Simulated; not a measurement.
## CmSb: band-structure calculation (part 1 of 2)

System: CmSb (slab, 6 atoms in the cell).
Method: DFT PBE+U, scalar-relativistic, plane waves, PAW, Ueff = 4 eV on Cm f, spin-polarised.

It belongs to a series of runs on one base structure; here: bands of the relaxed slab. Figures and captions count atoms from 1; the log counts them from 0 in places.

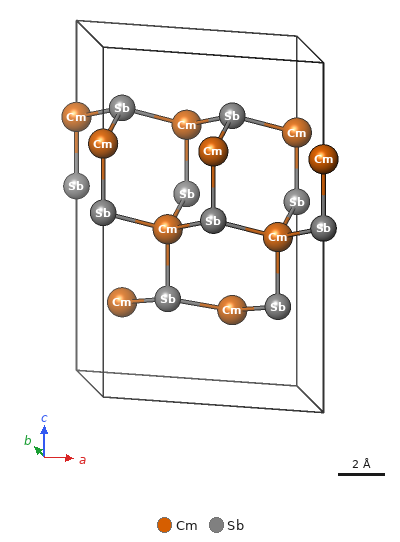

Fig. 1: The structure (ball-and-stick view of the 2 × 1 repeat of the cell, with the vacuum cut short, seen slightly off an axis).

Input file
```yaml
crystal:
  lattice:
    - [5.0256582182, 0.0, 0.0]
    - [-2.5128291091, 4.3523476877, 0.0]
    - [0.0, 0.0, 24.2327236921]
  atoms:
    - { symbol: Cm, position: [0.3333333333, 0.6666666667, 0.3227973509], spin: 7.7 }
    - { symbol: Sb, position: [0.6666666667, 0.3333333333, 0.3505078738] }
    - { symbol: Cm, position: [0.6666666667, 0.3333333333, 0.4798288607], spin: 7.59 }
    - { symbol: Sb, position: [0.0, 0.0, 0.5172519488], spin: -0.12 }
    - { symbol: Cm, position: [0.0, 0.0, 0.6457518448], spin: 7.57 }
    - { symbol: Sb, position: [0.3333333333, 0.6666666667, 0.683862121], spin: -0.34 }
basis:
  ecutwfc: 420
kpoints:
  mp_grid: { grid: [6, 6, 1] }
  band_path:
    path:
      - [0.5, 0, 0]
      - [0, 0, 0]
      - [0.3333333333333, 0.3333333333333, 0]
      - [0.5, 0, 0]
    npoints: 12
hamiltonian:
  xc: pbe
  hubbard: { sites: [{ species: Cm, l: f, u_eff: 4.0 }] }
scf:
  occupations: { method: gaussian, width: 0.05 }
  lower_state_search: "off"
  n_extra_bands: 33
output:
  forces: true
  eigenvalues: true
  hubbard: { sites: [{ species: Cm, l: f }] }
  populations: true
  fatbands: true
magnetization:
  spin_polarized: true
efield:
  axis: 3
  dipole_correction: true
  ramp_width: 0.04
checkpoint:
  read: start.run
  write: ck
  compress: false
  write_wavefunctions: false
  write_every: 100000
```

Machine: 4 threads of Intel Xeon (Granite Rapids), 192 GiB of memory available, shared host.

Run as:
```bash
dft run input.yaml --threads 4 --pin off --max-ram 10240MiB --backend cpu --events-out ev --progress --plain --runs-dir out
```

The program's output
```
Warning: checkpoint.read: spin seed differs: saved 45a5a521d59f…, current c92f63f755f9…; the loaded state replaces the seed-built initial guess (but the starting_ns of a DFT+U solve that opens without the state's occupation matrices), so the run may converge into the producing seed's basin, or, where the symmetry group that follows from this deck's starting moments and starting_ns does not hold the saved magnetisation, lose that magnetisation at its first build. Where atoms have moved since the state was saved, this difference can also decide whether moments are moved with them. A self-consistent run of this deck without the state starts from its starting moments and, under a DFT+U term, its starting_ns
Cm: projections on atomic orbitals take those of the free atom [Xe 4f14 5d10] 5f7 6s2 6p6 6d1 7s2, of charge +0.00 (hamiltonian.pseudopotentials.projection_atoms); the dataset's partial waves leave at most 1.5e-4 of an orbital's norm unspanned inside its sphere
Sb: projections on atomic orbitals take those of the free atom [Kr] 4d10 5s2 5p3, of charge +0.00 (hamiltonian.pseudopotentials.projection_atoms); the dataset's partial waves leave at most 3.6e-6 of an orbital's norm unspanned inside its sphere
scf.n_extra_bands = 33 over 50 filled bands (N_el = 99.0): the run solves 83 bands
Engine: dft, x86_64-unknown-linux-gnu
Pseudopotentials: kind: paw
Pseudopotential: Cm, paw, valence charge 18, recommended cutoff 420 eV (normal), Cm.paw
Pseudopotential: Sb, paw, valence charge 15, recommended cutoff 420 eV (normal), Sb.paw
Functional definition: PBE
  parameter kappa = 0.804
  parameter beta = 0.06672455060314922
  exchange = pbe_x(kappa = kappa, mu = beta*pi^2/3)
  correlation = pbe_c(beta = beta)
Crystal: 6 atoms, lattice volume = 530.052 Å³
Basis set: ecut = 420 eV, 10431 PW (Γ), exchange–correlation on 72×72×324 points (8 copies of the dense FFT grid, shifted against one another)
Bands: 83, of which v1, the nominal top of the filled ones, is band 50 counted from 1 (49 counted from 0)
Symmetry: 6 space group operations
k-points: 7 of 36 (time reversal used)
Non-local potential: Cm, projectors of the file, l = 0: 3, l = 1: 2, l = 2: 2, l = 3: 3
Non-local potential: Sb, projectors of the file, l = 0: 2, l = 1: 2, l = 2: 2, l = 3: 2
PAW form: soft (Blöchl's): semilocal exchange-correlation on the pseudo side does not see the compensation charge
PAW one-centre angular grid: Cm, 590 points (default); XC on 64 Gauss nodes
PAW one-centre angular grid: Sb, 590 points (default); XC on 64 Gauss nodes
Initial density: read from a saved state, or passed on in memory by an earlier SCF of this step, an earlier step, the calling program or the single point that the run made first
Stability of the state it starts from, as read at its close in the collinear treatment: not read, because the mixer in use, unlike msr1, does not test its closes by its own steps (another_mixer); its run was given moments
Starting moments: Σ|m| = 23.32 μB on 5 of 6 sites; this step starts from the density that it was given
Initial wavefunctions: pseudopotential atomic-orbital guess
Functional: x = pbe(κ = 0.804, μ = 0.2195149727645171), c = pbe(β = 0.06672455060314922)
iter 1 solved again at ethr=4.07e-7 eV; its pass at ethr=3.10e-3 eV (dr2=4.03e-4 eV) is discarded
SCF iter   1: F=—  HF=-68036.374742 eV  |F-HF|=—  |Δ(HF+E_count)|=         —  Δρ=1.18e-6 (↑1.18e-6 ↓7.53e-7)  dr2=6.09e-8  dr2_m=8.37e-10  M=21.000 μB ∫|m|=22.762 μB  β_m=1.20  ethr=4.07e-7  p=-0.282 e·Å  D=-9.63e-2 V/Å  ΔV_dip=2.33 eV  dr2_dipole=3.33e-8  V_vac-E_F(+/−)=5.21/2.88 eV  ⟨swp⟩=4.0  Hψ=8505  notcnv=0
efield: sawtooth ramp at fractional position 0.9800 (handed on by an earlier solve), width 0.0400; the density the first Hamiltonian is built on has a dipole p = -0.282 e·Å; the dipole correction subtracts the counter field D = -9.63e-2 V/Å, which shifts the + side's vacuum level by +2.33 eV against the − side's; the planar-averaged density in the ramp window peaks in size at 3.4e-6 e/Å³
eigensolver tolerance schedule: the retry pair's looser diagonalisation over-reported the residual by 6615.73 of it (diagonalisation noise at 6.64 of the residual, at the tolerance the schedule requests for it); recorded, not acted on — ethr = c·dr2/N_el stays at c = 1.0e-1
preconditioner: auto → Resta (q_TF=auto, 2.063 Å⁻¹)  ε∞=3.0  [insulator: Δε(μ)=0.065 eV  Ē_g=7.602 eV  σ=0.050 eV  W_gap=0.54  n_scr=80 (ndim 8)  ℏωp=10.8 eV  f_vac=0.494  D(μ)=4.94/eV (n_scr^D=10)  ε∞_Penn≈3.0  vacuum switching on, ρ_ref=4.2e-3 e/Å³]
spin=Collinear: Resta preconditioning applied to the charge; magnetization (m = ρ↑ − ρ↓) channel mixes plain (no charge-response kernel on spin).
SCF iter   2: F=—  HF=-68036.374789 eV  |F-HF|=—  |Δ(HF+E_count)|=   4.72e-5  Δρ=3.11e-6 (↑3.11e-6 ↓6.01e-7)  dr2=1.79e-6  dr2_m=1.34e-8  M=21.000 μB ∫|m|=22.762 μB  β_m=1.20  ethr=6.15e-11  p=-0.282 e·Å  D=-9.63e-2 V/Å  ΔV_dip=2.33 eV  dr2_dipole=1.34e-6  V_vac-E_F(+/−)=5.21/2.88 eV  ⟨swp⟩=11.3  Hψ=5589  notcnv=0  κ⁻¹=1.0e0(r=1)
SCF iter   3: F=-68036.374789 eV  HF=-68036.374789 eV  |F-HF|=6.29e-9  |Δ(HF+E_count)|=   3.84e-8  Δρ=6.41e-7 (↑6.41e-7 ↓4.98e-7)  dr2=7.04e-9  dr2_m=3.61e-10  M=21.000 μB ∫|m|=22.762 μB  ethr=6.15e-11  p=-0.282 e·Å  D=-9.63e-2 V/Å  ΔV_dip=2.33 eV  dr2_dipole=6.75e-10  V_vac-E_F(+/−)=5.21/2.88 eV  ⟨swp⟩=2.0  Hψ=2681  notcnv=0
SCF 1 converged in 3 iterations: F = -68036.374789 eV  dr2 = 7.04e-9
  greatest PAW one-centre occupation: 0.996 electrons in one spin orbital (limit 2), on the Sb atom at site 5 (counted from 0), in its partial waves of l = 2
NSCF: frozen V_eff on 37 k-points
efield: sawtooth ramp at fractional position 0.9800 (kept from the solve that this one continues, or follows in the run), width 0.0400; the density the first Hamiltonian is built on has a dipole p = -0.282 e·Å; the dipole correction subtracts the counter field D = -9.63e-2 V/Å, which shifts the + side's vacuum level by +2.33 eV against the − side's; the planar-averaged density in the ramp window peaks in size at 3.4e-6 e/Å³
this state was not tested for a lower state beside it, because the mixer in use, unlike msr1, does not test its closes by its own steps (another_mixer; see scf.mixing.algorithm and scf.lower_state_search)
SCF converged after 3 iterations
Magnetization: 21.0003 μB (60.0002 up, 38.9998 down)
Absolute magnetization: 22.7677 μB (∫|ρ↑−ρ↓|, with the PAW one-centre terms)
Spin contamination: 0.6220 ħ² per cell (⟨S²⟩ above its minimum at these occupations)
Per-site moments (μB) at R_I (Å): [(6.999638858108941, 1.2285296002938582), (-0.08349385112792744, 1.2285296002938582), (6.900389992857442, 1.2539919479164778), (-0.10552681671684076, 1.2539919479164778), (6.882380281043836, 1.256058205337965), (-0.3059896888150967, 1.256058205337965)]
Free energy (F): -68036.374789 eV
Harris-Foulkes:  -68036.374789 eV  (|F-HF|=6.29e-9)
Internal energy: -68036.368615 eV  (E = F + TS)
E sigma→0 (E₀):  -68036.371702 eV
Entropy (-TS):   -0.006174 eV (-1.029 meV/atom)
Fermi energy:    1.688617 eV
Dipole field:    D = -0.096270 V/Å  (p = -0.281998 e·Å, saw-weighted, corrected)
Work function:   Φ+ = 5.2144 eV   Φ− = 2.8814 eV
Levels:          The Fermi level and band energies are counted from a zero that moves with the ramp; work functions are not
--- Per-component energies (eV) ---
  E_band       = -1547.973258
  E_kinetic    = 1683.442145
  E_local      = -58767.120210  (includes V_loc(G=0)·N_el)
  E_nonlocal   = 3436.385604
  E_hartree    = 27961.886962
  E_xc         = -937.676364
  E_vxc        = -857.586180  (∫ρ·V_xc dr)
  E_hubbard    = 0.399017  (on-site DFT+U / exact-exchange correction)
  E_vhub       = -41.516072  (the Hubbard potential's part of the band-sum identity)
  E_paw        = -55448.506716  (= ΣΔE_a)
  E_vpaw       = -2925.016542  (= ΣTr[D̂ρ^β])
  E_aug_tail   = -0.000002  (compensation charges beyond the density's cutoff)
  E_efield     = 0.013574  (sawtooth field / dipole correction)
  E_vefield    = -0.334135  (∫n·V_field dr)
  E_ewald      = 14034.807375
  E_smearing   = -0.006174  (= −TS)
  E_closure    = 0.000000  (closes the sum)
  Σ components = -68036.374789   (vs F -68036.374789, Δ=0.00e0)
--- Forces (eV/Å), atoms counted from 1 ---
  atom   1  Cm    -0.00000000     0.00000000     0.00134204
  atom   2  Sb     0.00000000    -0.00000000    -0.00191845
  atom   3  Cm    -0.00000000     0.00000000    -0.00116600
  atom   4  Sb     0.00000000    -0.00000000    -0.00308185
  atom   5  Cm    -0.00000000     0.00000000     0.01130498
  atom   6  Sb     0.00000000    -0.00000000    -0.00653978
  max |Σ_I F_I| component: 5.91e-5 eV/Å
--- Band table (eV; the first three rows and the last of 14) ---
  k-point 0 ↑: bands = ["-51.6856", "-51.0563", "-50.3914", "-26.5284", "-26.5284", "-26.5201", "-26.4959", "-26.4959", "-25.8757", "-25.8757", "-25.8676", "-25.8485", "-25.8485", "-25.5202", "-25.4965", "-25.4965", "-25.4240", "-25.4240", "-21.6494", "-21.4811", "-21.4811", "-20.9511", "-20.8480", "-20.8480", "-20.2801", "-20.1935", "-20.1935", "-7.7251", "-6.9233", "-6.1322", "-4.8815", "-4.8570", "-4.8570", "-4.8344", "-4.8344", "-4.7499", "-4.6844", "-4.2176", "-4.2083", "-4.2083", "-4.2058", "-4.2058", "-4.1414", "-4.0924", "-3.5519", "-3.5489", "-3.5489", "-3.5367", "-3.5367", "-3.4896", "-3.4260", "-0.9888", "-0.5860", "-0.5860", "-0.2677", "0.2523", "0.2523", "0.9785", "0.9785", "1.1195", "1.3341", "2.8319", "2.8319", "3.4508", "3.4508", "3.7006", "3.9733", "4.1044", "4.1044", "4.5096", "4.5400", "5.1655", "5.7510", "5.8990", "5.8990", "6.4690", "6.7432", "6.8933", "6.8933", "7.3184", "7.7185", "7.7185", "7.9122"]
```

The run behind this (6 atoms in its input, 3 SCF iterations) needed 69 s on 4 threads of Intel Xeon 6975P-C (Granite Rapids). The machine was shared with other jobs. The program was a development build.
